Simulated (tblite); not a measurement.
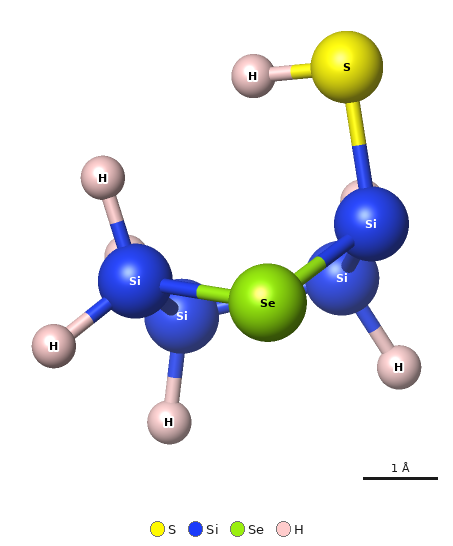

*The starting structure (ball-and-stick view, seen at a tilt).*

Bond lengths as drawn: H–S 1.42 Å, H–Si 1.46 to 1.47 Å, Se–Si 2.28 to 2.29 Å, Si–Si 2.21 to 2.25 Å and S–Si 2.16 Å.

Geometry relaxation, with input and output: Si₄H₇SeS

- system: Si₄H₇SeS, multiplicity 2
- method: GFN2-xTB geometry optimisation, gas phase (tblite 0.8.0)

It belongs to a series of runs on one base structure; here: H removed from Si.

## The program's output
```
step      E/eV     max force
  0    -459.52687    2.322
  1    -459.74095    1.284
  2    -459.87089    0.613
  3    -459.91190    0.538
  4    -459.97495    0.375
  5    -459.99166    0.268
  6    -460.00683    0.299
  7    -460.03220    0.442
  8    -460.06118    0.541
  9    -460.08320    0.392
 10    -460.09318    0.247
 11    -460.09624    0.178
 12    -460.09886    0.173
 13    -460.10158    0.139
 14    -460.10340    0.158
 15    -460.10516    0.166
 16    -460.10747    0.163
 17    -460.10995    0.170
 18    -460.11193    0.121
 19    -460.11324    0.097
 20    -460.11449    0.121
 21    -460.11703    0.163
 22    -460.12272    0.258
 23    -460.12680    0.352
 24    -460.13348    0.252
 25    -460.13989    0.220
 26    -460.14561    0.266
 27    -460.14950    0.229
 28    -460.15836    0.363
 29    -460.17129    0.387
 30    -460.17521    0.875
 31    -460.19331    0.273
 32    -460.20075    0.254
 33    -460.21384    0.606
 34    -460.21817    0.202
 35    -460.22217    0.236
 36    -460.22959    0.507
 37    -460.23462    0.251
 38    -460.24285    0.193
 39    -460.25271    0.289
 40    -460.25784    0.265
 41    -460.26270    0.236
 42    -460.26721    0.152
 43    -460.26913    0.148
 44    -460.27166    0.151
 45    -460.27464    0.174
 46    -460.27964    0.188
 47    -460.28431    0.170
 48    -460.28795    0.141
 49    -460.29037    0.146
 50    -460.29087    0.289
 51    -460.29440    0.176
 52    -460.29591    0.106
 53    -460.29793    0.084
 54    -460.29860    0.089
 55    -460.30150    0.135
 56    -460.30302    0.109
 57    -460.30382    0.037
 58    -460.30397    0.044
 59    -460.30406    0.033
 60    -460.30414    0.031
 61    -460.30430    0.028
 62    -460.30445    0.029
 63    -460.30465    0.023
 64    -460.30474    0.018
 65    -460.30479    0.016
 66    -460.30483    0.017
 67    -460.30491    0.021
 68    -460.30502    0.025
 69    -460.30514    0.021
 70    -460.30521    0.014
 71    -460.30523    0.011
 72    -460.30524    0.011
 73    -460.30526    0.011
 74    -460.30529    0.017
 75    -460.30534    0.028
 76    -460.30541    0.029
 77    -460.30546    0.019
 78    -460.30549    0.011
 79    -460.30550    0.011
 80    -460.30551    0.008
```

## Trajectory as extended XYZ (Å, eV, eV/Å), 8 of the 81 frames kept, from step=0 to step=80
```
13
Properties=species:S:1:pos:R:3:forces:R:3 step=0 energy=-459.52687
S     2.6966   -0.3525    1.5520   -0.4580   1.4830  -0.0780
Si    1.2241   -1.5945    0.5830    0.8780  -1.5260   1.2750
Si    0.7479   -0.7645   -1.4114    0.6740  -0.0590  -2.2210
Si   -0.9455    0.6396   -1.0262   -0.9960   0.8220  -0.9020
Si   -1.2905    0.4527    1.1858   -0.7960   0.5400   1.0070
Se   -0.6944   -1.6527    1.8387   -0.5250   0.0640   0.4340
H     1.9563    0.8241    1.2825    0.8370  -1.0450   0.3830
H     0.2919   -1.8305   -2.3059    0.2270  -0.0750  -0.0600
H     1.9011   -0.0526   -1.9751    0.0330  -0.1990  -0.1050
H    -2.1413    0.1811   -1.7460    0.0470   0.2310  -0.0520
H    -0.5905    2.0106   -1.3776   -0.1600   0.1120  -0.0950
H    -2.7071    0.7036    1.4930    0.3030  -0.2120   0.2400
H    -0.4529    1.4361    1.8893   -0.0650  -0.1350   0.1730
13
Properties=species:S:1:pos:R:3:forces:R:3 step=11 energy=-460.09624
S     2.7203   -0.2974    1.5474    0.1370  -0.0360  -0.0100
Si    1.2973   -1.7175    0.6397   -0.0840  -0.0020   0.0580
Si    0.8045   -0.8222   -1.4908   -0.1060   0.1010  -0.1020
Si   -0.9774    0.6700   -1.0806    0.0030   0.0080   0.0250
Si   -1.3798    0.5561    1.2209    0.0310  -0.0220  -0.0330
Se   -0.7307   -1.5616    1.8660    0.0270  -0.0480  -0.0120
H     1.9875    0.7884    1.3445   -0.0580   0.0270   0.0600
H     0.4432   -1.8992   -2.4116    0.0070  -0.0790  -0.0090
H     1.9732   -0.1703   -2.0843    0.0590  -0.0010  -0.0030
H    -2.1834    0.3134   -1.8324   -0.0050  -0.0320  -0.0170
H    -0.7060    2.0620   -1.4536    0.0470   0.0140  -0.0100
H    -2.7491    0.6529    1.7024    0.0280  -0.0050   0.0540
H    -0.5040    1.4259    2.0148   -0.0850   0.0750  -0.0010
13
Properties=species:S:1:pos:R:3:forces:R:3 step=23 energy=-460.12680
S     2.7925   -0.3094    1.3887   -0.2140   0.2020  -0.0290
Si    1.2863   -1.7115    0.5551    0.0970   0.0550   0.2190
Si    0.7738   -0.8039   -1.5647   -0.0790   0.0640   0.1900
Si   -0.9927    0.6852   -1.0927   -0.0790   0.0620   0.0110
Si   -1.4057    0.5796    1.2310   -0.1100  -0.1970  -0.2460
Se   -0.6733   -1.5136    1.8781    0.0670   0.0960  -0.0040
H     1.9695    0.7255    1.6241    0.1490  -0.3180   0.0280
H     0.4759   -1.9648   -2.3916   -0.0810  -0.0900  -0.1770
H     1.9993   -0.2190   -2.0975    0.0550   0.0650  -0.0980
H    -2.1981    0.3105   -1.8562    0.1190   0.0850   0.0670
H    -0.6470    2.0718   -1.4654   -0.0780  -0.1410   0.0190
H    -2.7512    0.5895    1.7919   -0.0020   0.0050  -0.0890
H    -0.6337    1.5606    1.9815    0.1550   0.1120   0.1100
13
Properties=species:S:1:pos:R:3:forces:R:3 step=34 energy=-460.21817
S     2.8387   -0.1817    1.2191   -0.1950  -0.0510  -0.0100
Si    1.3474   -1.7037    0.5778    0.1030   0.0610   0.0690
Si    0.7617   -0.8479   -1.5457   -0.0550   0.0040  -0.0890
Si   -0.9798    0.6608   -1.1067   -0.1230   0.1060  -0.0370
Si   -1.4217    0.5919    1.1882    0.0920   0.0950  -0.0090
Se   -0.5555   -1.3964    1.9665    0.0660  -0.0270   0.0270
H     1.9790    0.4670    1.9900    0.0960  -0.0260   0.0930
H     0.4014   -1.9510   -2.4381   -0.0160  -0.0630   0.0000
H     1.9314   -0.2173   -2.1521    0.0760   0.0120  -0.0420
H    -2.1992    0.3526   -1.8653    0.0360  -0.0080   0.0030
H    -0.6376    2.0443   -1.4670   -0.0060  -0.0440  -0.0020
H    -2.7811    0.5385    1.7029   -0.0070   0.0080  -0.0080
H    -0.6892    1.6434    1.9129   -0.0680  -0.0690   0.0050
13
Properties=species:S:1:pos:R:3:forces:R:3 step=46 energy=-460.27964
S     2.7552   -0.0150    1.1884   -0.0500   0.0060   0.0370
Si    1.3782   -1.6180    0.5403    0.0140   0.0380   0.0990
Si    0.7141   -0.8557   -1.6013    0.0660   0.0100  -0.0350
Si   -1.0034    0.6705   -1.1456    0.0820  -0.0580   0.1340
Si   -1.3926    0.6122    1.1604   -0.1870   0.0220   0.0030
Se   -0.4552   -1.2988    2.0291    0.0100  -0.0970  -0.0700
H     2.1682    0.1733    2.3634    0.0990  -0.0400  -0.0610
H     0.3430   -2.0015   -2.4382    0.0020  -0.0160   0.0480
H     1.8973   -0.2681   -2.2348   -0.0080  -0.0190  -0.0220
H    -2.2158    0.3746   -1.8986   -0.1500  -0.0390  -0.0660
H    -0.6329    2.0337   -1.5067    0.0350   0.1510  -0.0590
H    -2.7748    0.4841    1.6144    0.0450   0.0020  -0.0240
H    -0.7856    1.7091    1.9114    0.0410   0.0420   0.0170
13
Properties=species:S:1:pos:R:3:forces:R:3 step=57 energy=-460.30382
S     2.7240    0.0946    1.2185    0.0020  -0.0130   0.0050
Si    1.3999   -1.5402    0.5546    0.0190   0.0070  -0.0010
Si    0.7227   -0.8352   -1.5986    0.0100   0.0070  -0.0050
Si   -1.0051    0.6998   -1.1657    0.0000  -0.0230   0.0210
Si   -1.4250    0.6286    1.1374   -0.0290  -0.0140  -0.0190
Se   -0.5026   -1.3294    1.9502    0.0000   0.0040   0.0090
H     2.3881    0.0184    2.4960    0.0040  -0.0030  -0.0110
H     0.3163   -2.0374   -2.3339   -0.0140  -0.0040   0.0090
H     1.8851   -0.3127   -2.3200   -0.0100   0.0120   0.0060
H    -2.2406    0.3692   -1.8867    0.0210   0.0130  -0.0280
H    -0.6482    2.0649   -1.5661   -0.0150  -0.0040   0.0010
H    -2.8076    0.4808    1.5740   -0.0010   0.0100   0.0030
H    -0.8114    1.6989    1.9226    0.0130   0.0090   0.0100
13
Properties=species:S:1:pos:R:3:forces:R:3 step=69 energy=-460.30514
S     2.7379    0.0898    1.2205    0.0010  -0.0100  -0.0040
Si    1.4048   -1.5360    0.5557    0.0050   0.0040   0.0070
Si    0.7230   -0.8310   -1.5941    0.0030   0.0150   0.0110
Si   -1.0113    0.6967   -1.1647    0.0090  -0.0040  -0.0190
Si   -1.4371    0.6265    1.1354    0.0020  -0.0040   0.0110
Se   -0.5030   -1.3268    1.9488    0.0040   0.0040   0.0040
H     2.4055    0.0098    2.4979    0.0010  -0.0010   0.0050
H     0.3090   -2.0380   -2.3156   -0.0060  -0.0130  -0.0120
H     1.8776   -0.3047   -2.3241   -0.0030   0.0020  -0.0010
H    -2.2266    0.3679   -1.9194   -0.0020   0.0030   0.0020
H    -0.6571    2.0646   -1.5578   -0.0050   0.0040   0.0040
H    -2.8168    0.4876    1.5823   -0.0040   0.0000   0.0010
H    -0.8104    1.6938    1.9174   -0.0050   0.0010  -0.0100
13
Properties=species:S:1:pos:R:3:forces:R:3 step=80 energy=-460.30551
S     2.7530    0.0769    1.2268    0.0020  -0.0050  -0.0010
Si    1.4049   -1.5340    0.5587    0.0040   0.0000   0.0020
Si    0.7231   -0.8308   -1.5923   -0.0030   0.0070   0.0030
Si   -1.0130    0.6960   -1.1691    0.0020  -0.0050  -0.0030
Si   -1.4440    0.6239    1.1301    0.0010  -0.0020   0.0080
Se   -0.4965   -1.3169    1.9581    0.0010   0.0050  -0.0010
H     2.4171    0.0015    2.5040    0.0010  -0.0030  -0.0040
H     0.3073   -2.0380   -2.3152    0.0010   0.0030   0.0020
H     1.8729   -0.3010   -2.3269    0.0040   0.0000   0.0010
H    -2.2254    0.3708   -1.9292   -0.0060   0.0010  -0.0010
H    -0.6641    2.0694   -1.5478    0.0020  -0.0030  -0.0050
H    -2.8202    0.4806    1.5866   -0.0020   0.0010  -0.0040
H    -0.8195    1.7020    1.8985   -0.0050   0.0020   0.0040
```

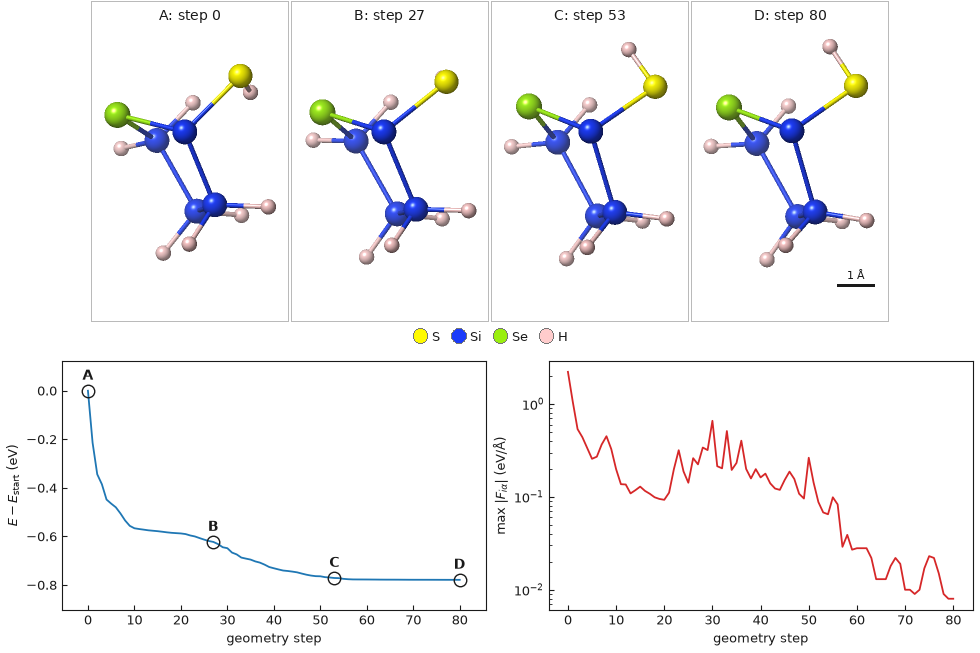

*Frames of the relaxation (ball-and-stick view, seen at a tilt) above the curves, on which the letters mark them (steps are counted from 0).*

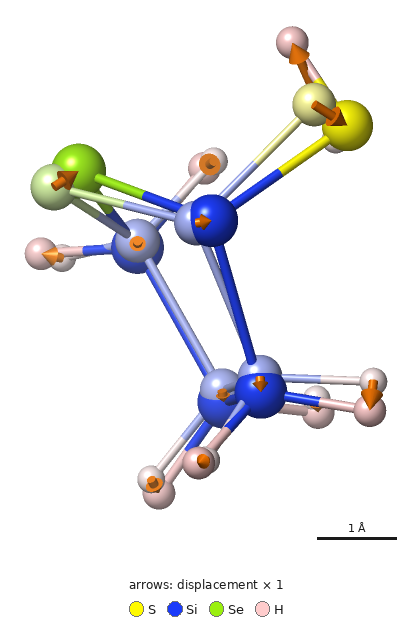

*Start (faint) and end (solid) with the displacements as orange arrows, at true length (ball-and-stick view, seen at a tilt). The two geometries are laid on each other by the best rigid fit.*

The atom that moves furthest after the best rigid fit is H7 (1.54 Å). Largest moves by element: H 1.54 Å, S 0.56 Å, Se 0.40 Å, Si 0.22 Å. Among the contacts that change: Si2–Si3 2.212 → 2.364 Å, Si3–Si4 2.233 → 2.350 Å, Si4–Si5 2.247 → 2.340 Å, S1–H7 1.416 → 1.323 Å. Among the angles that change: Se6–Si5–H12 110.4° → 101.1°, Si4–Si5–H12 109.8° → 119.0°, Si2–Se6–Si5 92.2° → 101.2°. After 80 geometry steps the energy has fallen by 0.779 eV. The largest force component goes from 2.2 to 0.008 eV/Å. (Atoms are counted from 1 in the order of the input.)

The run was set up as follows.

## Input
```
{"job": {"kind": "relax", "xc": "GFN2-xTB", "basis": "xTB"}, "charge": 0, "multiplicity": 2}
S      2.696600    -0.352500     1.552000
Si     1.224100    -1.594500     0.583000
Si     0.747900    -0.764500    -1.411400
Si    -0.945500     0.639600    -1.026200
Si    -1.290500     0.452700     1.185800
Se    -0.694400    -1.652700     1.838700
H      1.956300     0.824100     1.282500
H      0.291900    -1.830500    -2.305900
H      1.901100    -0.052600    -1.975100
H     -2.141300     0.181100    -1.746000
H     -0.590500     2.010600    -1.377600
H     -2.707100     0.703600     1.493000
H     -0.452900     1.436100     1.889300
```

The first line tells a small driver script what to run in tblite; the rest is the geometry in Å.

Command:
```bash
OMP_NUM_THREADS=1 python <driver script> task.json out
```

## Key numbers

- outcome: converged
- total energy: −460.3055 eV
- hardware: 1 CPU thread, shared host
- wall time: 0.93 s
- peak memory: 0.18 GiB

Hardware: one thread of Arm Neoverse V1. The machine was shared with other jobs.
